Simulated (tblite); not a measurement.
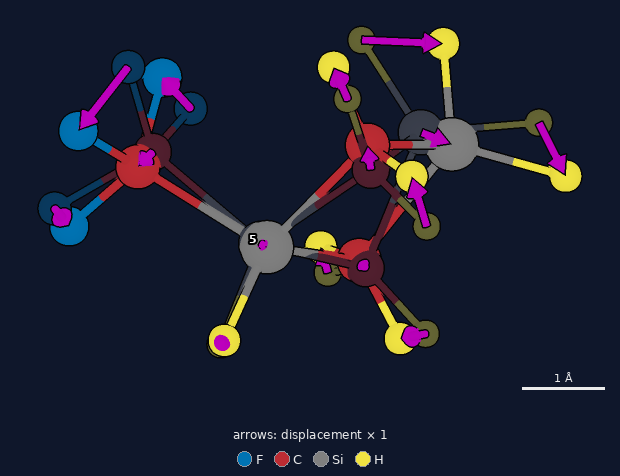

This is a relaxation of C$_{3}$H$_{7}$F$_{3}$Si$_{2}$. The starting structure is drawn faded, the final one solid; purple arrows show the displacements, at their true length. The two geometries are superimposed by the best rigid fit.

A ball-and-stick model, seen from a free direction.

These are results of GFN2-xTB geometry optimisation, gas phase in tblite, not measurements. 

Describe the change and its energy.

An F atom moves most after the best rigid fit: 1.06 Å. By element the largest moves are F 1.06 Å, H 1.02 Å, Si 0.41 Å, C 0.32 Å. Near-neighbour distances that change, for instance: C–Si 1.856 → 1.946 Å, C–Si 1.873 → 1.933 Å, C–F 1.406 → 1.350 Å, C–Si 1.861 → 1.908 Å. Bond angles that change, for instance: C–Si–H 113.0° → 123.4°, H–C–H 116.5° → 106.6°, C–Si–H 114.1° → 104.4°. Among other motions, torsion angles change about C–Si by about 35°. After 129 geometry steps the energy has fallen by 22.2 kcal/mol.

Cost: the GFN2-xTB geometry optimisation behind this (15 atoms in its input) took 0.8 s of wall time on one thread of Arm Neoverse V2, with a peak memory of 0.18 GiB. The host was shared, so the time is rough.
